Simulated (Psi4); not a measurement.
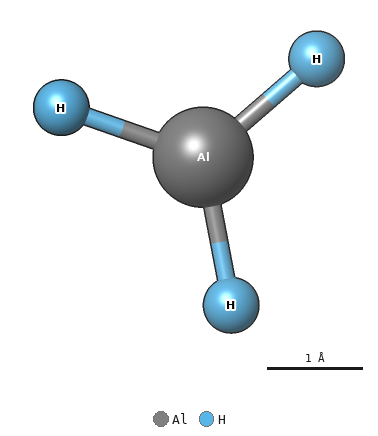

*The starting structure (ball-and-stick view, seen on its broad side). Sticks mark near contacts.*

# Run report: AlH3, geometry relaxation (part 1 of 4)

- system: AlH3, SMILES [AlH3]
- method: PBE0/def2-SVPD, RKS (Psi4 1.11)

The geometry comes from this level: PBE0-D4/def2-TZVP.

**Input (input.dat)**
```
memory 1600 MB

molecule {
  0 1
  Al
  H 1 r2
  H 1 r3 2 a3
  H 1 r4 3 a4 2 d4

  r2 = 1.585784
  r3 = 1.585759
  a3 = 120.00306
  r4 = 1.585852
  a4 = 119.9976
  d4 = 179.94931
  symmetry c1
}

set basis def2-SVPD

energy_value = opt('pbe0')
```

Run as:
```bash
psi4 -i input.dat -o output.dat -n 1
```

**What the program printed**
```
Psi4 1.11 release

gradient() will perform analytic gradient computation.

   => Loading Basis Set <=

    Name: DEF2-SVPD
    Role: ORBITAL
    Keyword: BASIS

         ---------------------------------------------------------
                                   SCF
                              RKS Reference
                        1 Threads,   1525 MiB Core
         ---------------------------------------------------------

  ==> Geometry <==

    Molecular point group: c1
    Full point group: C1

    Geometry (in Angstrom), charge = 0, multiplicity = 1:

       Center              X                  Y                   Z               Mass
    ------------   -----------------  -----------------  -----------------  -----------------
         AL           0.000040812641     0.000004425382     0.000002638629    26.981538530000
         H            0.000040812641     0.000004425382     1.585786638629     1.007825032230
         H            0.000040812641     1.373269656328    -0.792950204581     1.007825032230
         H           -0.001174263212    -1.373392558249    -0.792907075554     1.007825032230

  Running in c1 symmetry.

  Rotational constants: A =      4.43438  B =      4.43420  C =      2.21715 [cm^-1]
  Rotational constants: A = 132939.26106  B = 132934.11974  C =  66468.35297 [MHz]
  Nuclear repulsion =   13.592190520681132

  Charge       = 0
  Multiplicity = 1
  Electrons    = 16
  Nalpha       = 8
  Nbeta        = 8

  ==> Algorithm <==

  SCF Algorithm Type is DF.
  DIIS enabled.
  MOM disabled.
  Fractional occupation disabled.
  Guess Type is SAD.
  Energy threshold   = 1.00e-08
  Density threshold  = 1.00e-08
  Integral threshold = 1.00e-12

  ==> Primary Basis <==

  Basis Set: DEF2-SVPD
    Blend: DEF2-SVPD
    Number of shells: 22
    Number of basis functions: 48
    Number of Cartesian functions: 50
    Spherical Harmonics?: true
    Max angular momentum: 2

  ==> DFT Potential <==

   => LibXC <=

    Version 7.1.2

   => Composite Functional: PBE0 <=

    PBE0 Hyb-GGA Exchange-Correlation Functional

    Deriv               =              1
    GGA                 =           TRUE
    Meta                =          FALSE

    Exchange Hybrid     =           TRUE
    MP2 Hybrid          =          FALSE

   => Exchange Functionals <=

    0.7500   Perdew, Burke & Ernzerhof

   => Exact (HF) Exchange <=

    0.2500               HF

   => Correlation Functionals <=

    1.0000   Perdew, Burke & Ernzerhof

   => LibXC Density Thresholds  <==

    XC_HYB_GGA_XC_PBEH:  1.00E-15

   => Molecular Quadrature <=

    Radial Scheme          =       TREUTLER
    Pruning Scheme         =           NONE
    Nuclear Scheme         =       TREUTLER

    Blocking Scheme        =         OCTREE
    BS radius alpha        =              1
    Pruning alpha          =              1
    Radial Points          =             75
    Spherical Points       =            302
    Total Points           =          88477
    Total Blocks           =            704
    Max Points             =            256
    Max Functions          =             48
    Weights Tolerance      =       1.00E-15

   => Loading Basis Set <=

    Name: (DEF2-SVPD AUX)
    Role: JKFIT
    Keyword: DF_BASIS_SCF

  ==> Integral Setup <==

  DFHelper Memory: AOs need 0.004 GiB; user supplied 0.998 GiB.
  SCF_SUBTYPE=INCORE selected. In-core MEM_DF algorithm will be used.
  Using in-core AOs.

  ==> MemDFJK: Density-Fitted J/K Matrices <==

    J tasked:                   Yes
    K tasked:                   Yes
    wK tasked:                   No
    Memory [MiB]:              1022
    Algorithm:                 Core
    Schwarz Cutoff:           1E-12
    Mask sparsity (%):       0.0000
    Fitting Condition:        1E-10

   => Auxiliary Basis Set <=

  Basis Set: (DEF2-SVPD AUX)
    Blend: DEF2-UNIVERSAL-JKFIT
    Number of shells: 56
    Number of basis functions: 182
    Number of Cartesian functions: 215
    Spherical Harmonics?: true
    Max angular momentum: 4

  Cached 100.0% of DFT collocation blocks in 0.119 [GiB].

  Minimum eigenvalue in the overlap matrix is 3.3382948856E-03.
  Reciprocal condition number of the overlap matrix is 6.5346598588E-04.
    Using symmetric orthogonalization.

  ==> Pre-Iterations <==

  SCF Guess: Superposition of Atomic Densities via on-the-fly atomic UHF (no occupation information).

   -------------------------
    Irrep   Nso     Nmo
   -------------------------
     A         48      48
   -------------------------
    Total      48      48
   -------------------------

  ==> Iterations <==

                           Total Energy        Delta E     RMS |[F,P]|

   @DF-RKS iter SAD:  -243.55539879044716   -2.43555e+02   0.00000e+00
   @DF-RKS iter   1:  -243.97864386630343   -4.23245e-01   2.71406e-03 ADIIS/DIIS
   @DF-RKS iter   2:  -243.99351217149211   -1.48683e-02   5.36922e-04 ADIIS/DIIS
   @DF-RKS iter   3:  -243.99412508839666   -6.12917e-04   4.81847e-05 DIIS
   @DF-RKS iter   4:  -243.99412915912387   -4.07073e-06   5.24780e-06 DIIS
   @DF-RKS iter   5:  -243.99412922110565   -6.19818e-08   2.51884e-07 DIIS
   @DF-RKS iter   6:  -243.99412922131603   -2.10377e-10   1.71992e-08 DIIS
   @DF-RKS iter   7:  -243.99412922131722   -1.19371e-12   1.80023e-09 DIIS
  Energy and wave function converged.

  ==> Post-Iterations <==

   Electrons on quadrature grid:
      Ntotal   =   16.0000006368 ; deviation = 6.368e-07

    Orbital Energies [Eh]
    ---------------------

    Doubly Occupied:

       1A    -56.154204     2A     -4.186590     3A     -2.724765
       4A     -2.715470     5A     -2.715469     6A     -0.432048
       7A     -0.314566     8A     -0.314555

    Virtual:

       9A     -0.063592    10A      0.022353    11A      0.036506
      12A      0.049041    13A      0.049048    14A      0.083170
      15A      0.083171    16A      0.139200    17A      0.139205
      18A      0.169349    19A      0.209279    20A      0.209287
      21A      0.209301    22A      0.271091    23A      0.271092
      24A      0.271968    25A      0.291434    26A      0.328015
      27A      0.328018    28A      0.350087    29A      0.367102
      30A      0.576758    31A      0.576772    32A      0.591786
      33A      0.591797    34A      0.665910    35A      0.665921
      36A      0.691304    37A      0.867068    38A      0.985641
      39A      0.985656    40A      1.651841    41A      1.696126
      42A      1.751333    43A      1.751340    44A      1.786984
      45A      1.786997    46A      1.958874    47A      2.209412
      48A      2.209448

    Final Occupation by Irrep:
              A
    DOCC [     8 ]
    NA   [     8 ]
    NB   [     8 ]

  @DF-RKS Final Energy:  -243.99412922131722

   => Energetics <=

    Nuclear Repulsion Energy =             13.5921905206811324
    One-Electron Energy =                -365.5563905107439950
    Two-Electron Energy =                 122.7769261932412661
    DFT Exchange-Correlation Energy =     -14.8068554244956108
    Empirical Dispersion Energy =           0.0000000000000000
    VV10 Nonlocal Energy =                  0.0000000000000000
    Total Energy =                       -243.9941292213172233

Computation Completed

Properties will be evaluated at   0.000000,   0.000000,   0.000000 [a0]

Properties computed using the SCF density matrix

 Multipole Moments:

 ------------------------------------------------------------------------------------
     Multipole            Electronic (a.u.)      Nuclear  (a.u.)        Total (a.u.)
 ------------------------------------------------------------------------------------

 L = 1.  Multiply by 2.5417464519 to convert [e a0] to [Debye]
 Dipole X            :          0.0017864           -0.0010622            0.0007243
 Dipole Y            :          0.0002083           -0.0001152            0.0000931
 Dipole Z            :          0.0001236           -0.0000687            0.0000550
 Magnitude           :                                                    0.0007323

 ------------------------------------------------------------------------------------

	total time  =          2 seconds =       0.03 minutes

         ------------------------------------------------------------
                                   SCF GRAD
         ------------------------------------------------------------

  ==> Geometry <==

    Molecular point group: c1
    Full point group: C1

    Geometry (in Angstrom), charge = 0, multiplicity = 1:

       Center              X                  Y                   Z               Mass
    ------------   -----------------  -----------------  -----------------  -----------------
         AL           0.000040812641     0.000004425382     0.000002638629    26.981538530000
         H            0.000040812641     0.000004425382     1.585786638629     1.007825032230
         H            0.000040812641     1.373269656328    -0.792950204581     1.007825032230
         H           -0.001174263212    -1.373392558249    -0.792907075554     1.007825032230

  Nuclear repulsion =   13.592190520681132

  ==> Basis Set <==

  Basis Set: DEF2-SVPD
    Blend: DEF2-SVPD
    Number of shells: 22
    Number of basis functions: 48
    Number of Cartesian functions: 50
    Spherical Harmonics?: true
    Max angular momentum: 2

  ==> DFJKGrad: Density-Fitted SCF Gradients <==

    Gradient:                    1
    J tasked:                  Yes
    K tasked:                  Yes
    wK tasked:                  No
    Integrals threads:           1
    Memory [MiB]:             1144
    Schwarz Cutoff:          1E-12
    Fitting Condition:       1E-10

   => Auxiliary Basis Set <=

  Basis Set: (DEF2-SVPD AUX)
    Blend: DEF2-UNIVERSAL-JKFIT
    Number of shells: 56
    Number of basis functions: 182
    Number of Cartesian functions: 215
    Spherical Harmonics?: true
    Max angular momentum: 4

   => Molecular Quadrature <=

    Radial Scheme          =       TREUTLER
    Pruning Scheme         =           NONE
    Nuclear Scheme         =       TREUTLER

    Blocking Scheme        =         OCTREE
    BS radius alpha        =              1
    Pruning alpha          =              1
    Radial Points          =             75
    Spherical Points       =            302
    Total Points           =          88477
    Total Blocks           =            704
    Max Points             =            256
    Max Functions          =             48
    Weights Tolerance      =       1.00E-15

  -Total Gradient:
     Atom            X                  Y                   Z
    ------   -----------------  -----------------  -----------------
       1        0.000038863566     0.000022387451     0.000007538747
       2       -0.000013203823    -0.000000163607    -0.001018066192
       3       -0.000013213211    -0.000888355023     0.000509807089
       4       -0.000012436299     0.000866312117     0.000502010877

	total time  =          1 seconds =       0.02 minutes

    			-----------------------------------------

    			 OPTKING 3.0: for geometry optimizations

    			        with contributions from

    			-----------------------------------------

	                            ===> Fragment 1 <==

	 Z (Atomic Numbers)          Masses                          Geom
	      13.000000            26.981539          0.00007712  0.00000836  0.00000499
	       1.000000             1.007825          0.00007712  0.00000836  2.99670244
	       1.000000             1.007825          0.00007712  2.59510355 -1.49845872
	       1.000000             1.007825         -0.00221904 -2.59533580 -1.49837722

	 - Coordinate -           - BOHR/RAD -       - ANG/DEG -
	 R(1,2)           =         2.996697           1.585784
	 R(1,3)           =         2.996650           1.585759
	 R(1,4)           =         2.996826           1.585852
	 B(2,1,3)         =         2.094449         120.003060
	 B(2,1,4)         =         2.094383         119.999321
	 B(3,1,4)         =         2.094353         119.997600
	 O(2,1,3,4)       =         0.000766           0.043897
	 O(3,1,2,4)       =        -0.000766          -0.043898
	 O(4,1,2,3)       =         0.000766           0.043900

	        --- Internal Coordinate Step in ANG or DEG, aJ/ANG or AJ/DEG ---
	-------------------------------------------------------------------------------
	           Coordinate      Previous         Force          Change          New
	           ----------      --------        ------          ------        ------
	               R(1,2)       1.58578        0.00839        0.00396       1.58975
	               R(1,3)       1.58576        0.00844        0.00399       1.58975
	               R(1,4)       1.58585        0.00825        0.00390       1.58975
	             B(2,1,3)     120.00306       -0.00000       -0.00278     120.00028
	             B(2,1,4)     119.99932        0.00000       -0.00105     119.99827
	             B(3,1,4)     119.99760        0.00000       -0.00101     119.99659
	           O(2,1,3,4)       0.04390       -0.00000       -0.73879      -0.69489
	           O(3,1,2,4)      -0.04390        0.00000        0.73880       0.69491
	           O(4,1,2,3)       0.04390       -0.00000       -0.73882      -0.69492
	-------------------------------------------------------------------------------

	                                 ==> Convergence Check <==

	Measures of convergence in internal coordinates in au.

	Criteria marked as inactive (o), active & met (*), and active & unmet ( ).

	----------------------------------------------------------------------------------------------~
	   Step    Total Energy     Delta E     Max Force     RMS Force      Max Disp      RMS Disp   ~
	----------------------------------------------------------------------------------------------~
	  Convergence Criteria     1.00e-06 *    3.00e-04 *             o    1.20e-03 *             o~
	----------------------------------------------------------------------------------------------~
	     1    -243.99412922   -2.44e+02      1.02e-03      5.86e-04 o    1.29e-02      8.60e-03 o  ~
	----------------------------------------------------------------------------------------------

Next Geometry in Ang
	Fragment 1 (Ang)

	   Al  -0.0050832653  -0.0000185077  -0.0000052297
	    H   0.0017498919  -0.0000056004   1.5897286804
	    H   0.0017498936   1.3766930922  -0.7949327424
	    H   0.0005316544  -1.3767830353  -0.7948587112

    Structure for next step:
    Molecular point group: c1
    Full point group: C1

    Geometry (in Angstrom), charge = 0, multiplicity = 1:

    AL
    H             1          r2
    H             1          r3      2          a3
    H             1          r4      3          a4      2          d4

    a3        =  120.0002825656
    a4        =  119.9965857124
    d4        = -179.1975969126
    r2        =    1.5897485955
    r3        =    1.5897456626
    r4        =    1.5897497126

gradient() will perform analytic gradient computation.

  ==> Geometry <==

    Molecular point group: c1
    Full point group: C1

    Geometry (in Angstrom), charge = 0, multiplicity = 1:

       Center              X                  Y                   Z               Mass
    ------------   -----------------  -----------------  -----------------  -----------------
         AL          -0.000647621715    -0.000003477383    -0.000001202193    26.981538530000
         H           -0.000647621715    -0.000003477383     1.589747393315     1.007825032230
         H           -0.000647621715     1.376752731903    -0.794880823256     1.007825032230
         H            0.018633402047    -1.376656157866    -0.794834384887     1.007825032230

  Running in c1 symmetry.

  Rotational constants: A =      4.41232  B =      4.41213  C =      2.20618 [cm^-1]
  Rotational constants: A = 132278.03286  B = 132272.44969  C =  66139.56476 [MHz]
  Nuclear repulsion =   13.558426023469236

  Charge       = 0
  Multiplicity = 1
  Electrons    = 16
  Nalpha       = 8
  Nbeta        = 8

  ==> Algorithm <==

  SCF Algorithm Type is DF.
  DIIS enabled.
  MOM disabled.
  Fractional occupation disabled.
  Guess Type is READ.
  Energy threshold   = 1.00e-08
  Density threshold  = 1.00e-08
  Integral threshold = 1.00e-12

   => Molecular Quadrature <=

    Radial Scheme          =       TREUTLER
    Pruning Scheme         =           NONE
    Nuclear Scheme         =       TREUTLER

    Blocking Scheme        =         OCTREE
    BS radius alpha        =              1
    Pruning alpha          =              1
    Radial Points          =             75
    Spherical Points       =            302
    Total Points           =          88453
    Total Blocks           =            713
    Max Points             =            256
    Max Functions          =             48
    Weights Tolerance      =       1.00E-15

   => Loading Basis Set <=

    Name: DEF2-SVPD
    Role: ORBITAL
    Keyword: BASIS

  Reading orbitals from file scr/output.default.964495.180.npy, no projection.

   => Auxiliary Basis Set <=

  Basis Set: (DEF2-SVPD AUX)
    Blend: DEF2-UNIVERSAL-JKFIT
    Number of shells: 56
    Number of basis functions: 182
    Number of Cartesian functions: 215
    Spherical Harmonics?: true
    Max angular momentum: 4

  Cached 100.0% of DFT collocation blocks in 0.119 [GiB].

  Minimum eigenvalue in the overlap matrix is 3.3515124611E-03.
  Reciprocal condition number of the overlap matrix is 6.5691906000E-04.
    Using symmetric orthogonalization.

  ==> Pre-Iterations <==

  SCF Guess: Orbitals guess was supplied from a previous computation.

   -------------------------------------------------------
    Irrep   Nso     Nmo     Nalpha   Nbeta   Ndocc  Nsocc
   -------------------------------------------------------
     A         48      48       8       8       8       0
   -------------------------------------------------------
    Total      48      48       8       8       8       0
   -------------------------------------------------------

  ==> Iterations <==

                           Total Energy        Delta E     RMS |[F,P]|
```

The Psi4 run behind this (4 atoms in its input) took 14 s of wall time on one thread of Intel Xeon Platinum 8259CL (Skylake/Cascade Lake). The host was shared with other jobs.
